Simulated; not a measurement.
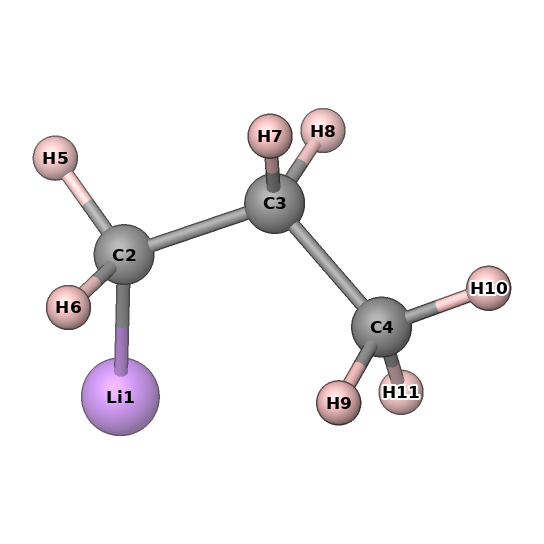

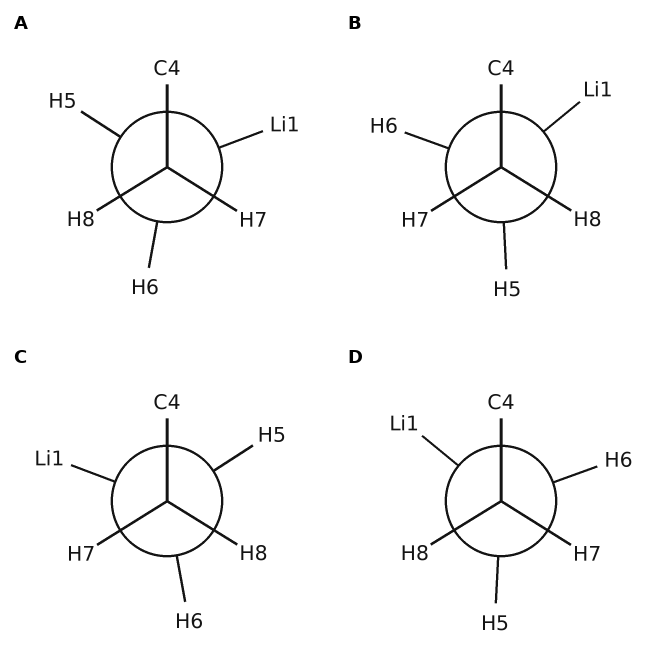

Distant atoms are faded towards the background colour. Bonds that would overlap in a projection are set slightly apart. Computed geometry: PBE-D4/def2-SVP optimisation. No frequency run is at hand to confirm it as a minimum.

Which Newman projection shows the view along C3–C2, with C3 in front?

Answer. D. The torsion angle C4–C3–C2–Li1 is −50°, synclinal (gauche).

Run time: the run behind this (11 atoms in its input) took 34 s on 2 threads of AMD EPYC 7B13. The host was shared, and the program was a development build.
